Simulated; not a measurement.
# C2H7AlS: what the fields show

Input

```
crystal:
  periodic: [false, false, false]
  atoms:
    - {symbol: Al, position_ang: [-1.022041, 1.167386, 0.666519]}
    - {symbol: C, position_ang: [0.697385, 0.079814, 0.116897]}
    - {symbol: C, position_ang: [0.137420, -1.238337, -0.412215]}
    - {symbol: S, position_ang: [-0.895639, 2.608048, -0.818248]}
    - {symbol: H, position_ang: [0.223126, 1.276470, -0.523805]}
    - {symbol: H, position_ang: [-1.744733, 0.500143, 1.894862]}
    - {symbol: H, position_ang: [1.609354, 0.355045, -0.423842]}
    - {symbol: H, position_ang: [1.031461, 0.005917, 1.163784]}
    - {symbol: H, position_ang: [-0.185775, -1.128805, -1.450030]}
    - {symbol: H, position_ang: [-0.728397, -1.584163, 0.163175]}
    - {symbol: H, position_ang: [0.877739, -2.041518, -0.377197]}
basis:
  gaussian: {orbitals: def2-TZVPP}
hamiltonian: {xc: pbe0, dispersion: d4}
output: {orbitals: {seedname: orbitals}}
```

Command:

```sh
dft run in.yaml --threads 4 --pin off --events-out ev --progress --plain --max-ram 9574MiB
```

A transition-state structure; geometry: PBE0-D4/def2-TZVP.

Level of theory: RKS PBE0-D4/def2-TZVPP.

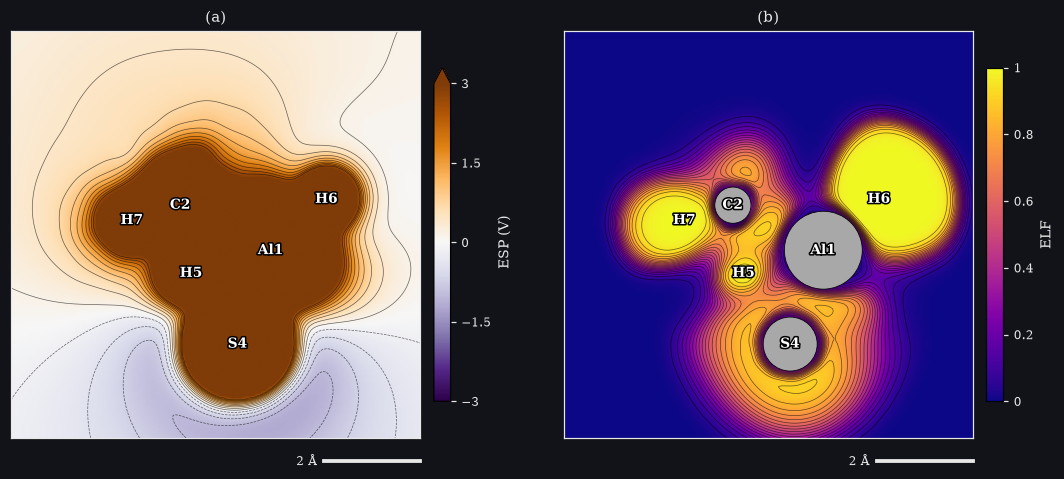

Figure 1. (a) electrostatic potential; (b) ELF on the plane of atoms S4, Al1 and H6. Grey discs cover the atomic cores in the ELF map.

Describe what can be read from this map.

Answer.
- The plane passes through Al, C, S and H nuclei.
- Al–S (2.07 Å): the ELF peaks at about 0.85 in the valence shell of S, 0.9 Å from its nucleus, and is about 0.80 at the midpoint.
- C–Al (2.11 Å): the ELF peaks at about 0.90 between the atoms (a shared but strongly polarised pair).
- C–H (1.10 Å): the ELF climbs to about 1 towards the hydrogen, as it does in any bond to H: a covalent bond by its length.
- Al–H (1.57 Å): the ELF climbs to about 1 towards the hydrogen.
- The ELF also peaks beside S4, away from the bonds: lone-pair regions.
- In this plane, outside the dense part of the molecule, the potential is most negative (−1.2 V) near S4.

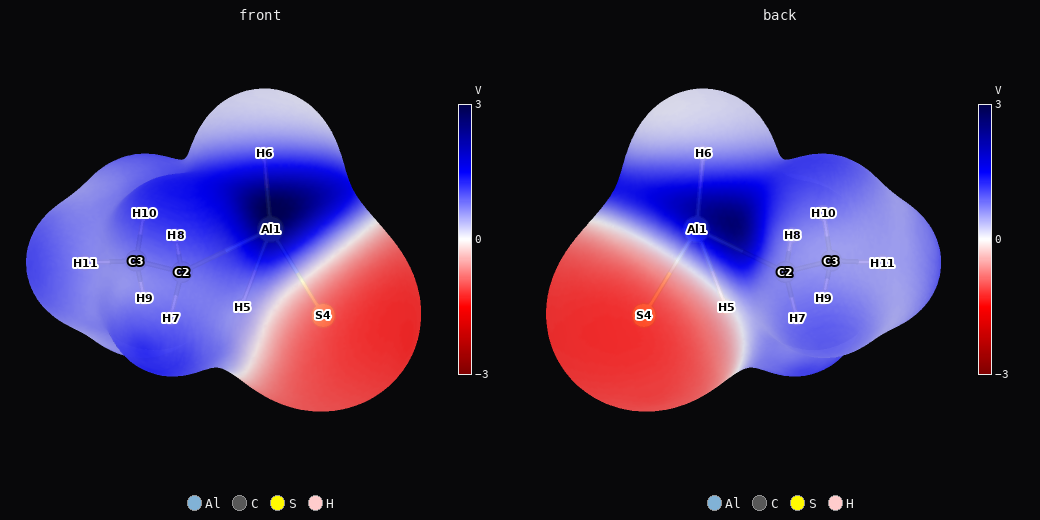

Figure 2. The molecular electrostatic potential painted on the density surface at 0.002 e/bohr³, seen from the front and from behind; the colour scale runs from red (negative) to blue (positive).

Describe the electrostatic potential map.

Answer. The most negative region (about −1.2 V) lies over S4, the most positive (about +2.9 V) over Al1.

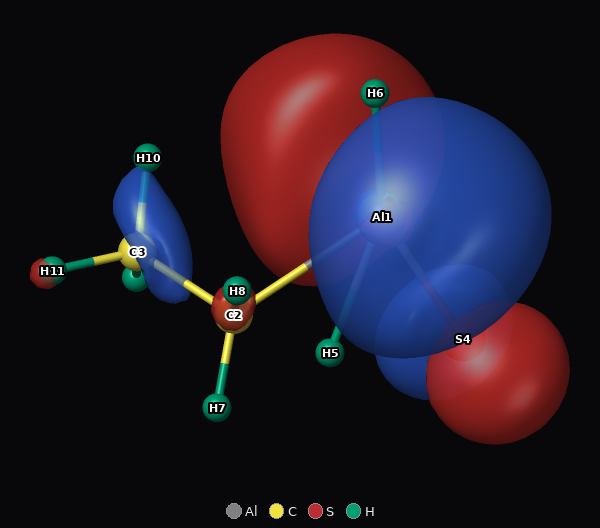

Figure 3. One frontier orbital at ±0.1 Å⁻³ᐟ² (blue and red are the two phases), seen at a tilt.

Which orbital is it: HOMO or LUMO?

Answer. The LUMO, at −1.08 eV. Its weight (Hirshfeld) is mainly on Al1 (about 65 %), S4 (about 15 %) and H6 (about 5 %).

The PBE0-D4/def2-TZVPP run behind this (11 atoms in its input) needed 5.5 s of wall time on 4 threads of Intel Xeon at 2.5 GHz. The host was shared with other jobs. The program was a development build.
